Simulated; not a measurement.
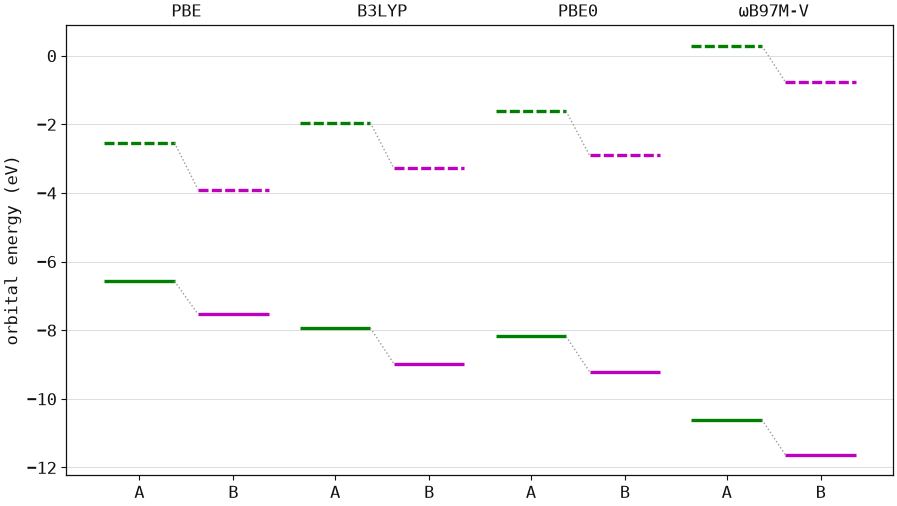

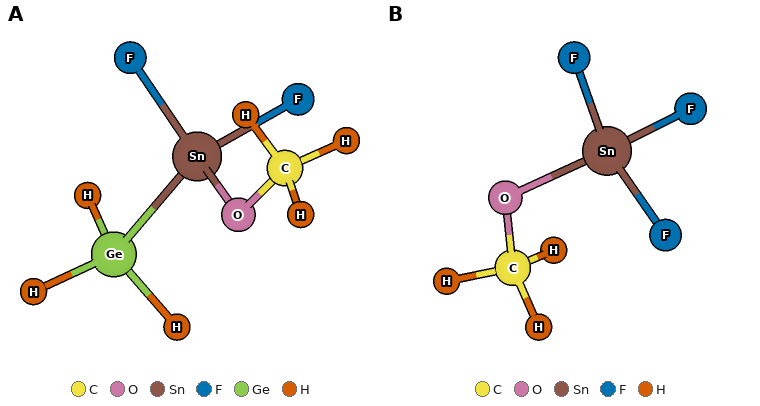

One change: A, CH₆F₂GeOSn (SMILES C[O][Sn]([F])([F])[GeH3]), becomes B, CH₃F₃OSn (SMILES C[O][Sn]([F])([F])[F]). GeH₃ on Sn is replaced by F. HOMO (solid) and LUMO (dashed) computed in def2-TZVPP at PBE0-D4/def2-TZVP geometries, both minima by their frequencies, gas phase. Empty levels above zero depend strongly on the basis.

Question: What does the change do to HOMO and LUMO?

Answer: PBE: the HOMO falls by 0.96 eV, the LUMO falls by 1.36 eV, and the separation goes from 4.03 to 3.63 eV. B3LYP: the HOMO falls by 1.04 eV, the LUMO falls by 1.33 eV, and the separation goes from 5.98 to 5.69 eV. PBE0: the HOMO falls by 1.03 eV, the LUMO falls by 1.29 eV, and the separation goes from 6.56 to 6.31 eV. ωB97M-V: the HOMO falls by 1.03 eV, the LUMO falls by 1.05 eV, and the separation goes from 10.89 to 10.87 eV.

Question: Do the functionals agree on the effect?

Answer: They agree on the direction for both levels; the HOMO shift lies between −1.04 and −0.96 eV and the LUMO shift between −1.36 and −1.05 eV, while the separations themselves differ by up to 7.2 eV between functionals.

Known limits of this run: core potentials past krypton; spin-orbit coupling is left out, and with Sn it can shift these values; one conformer of each flexible molecule.
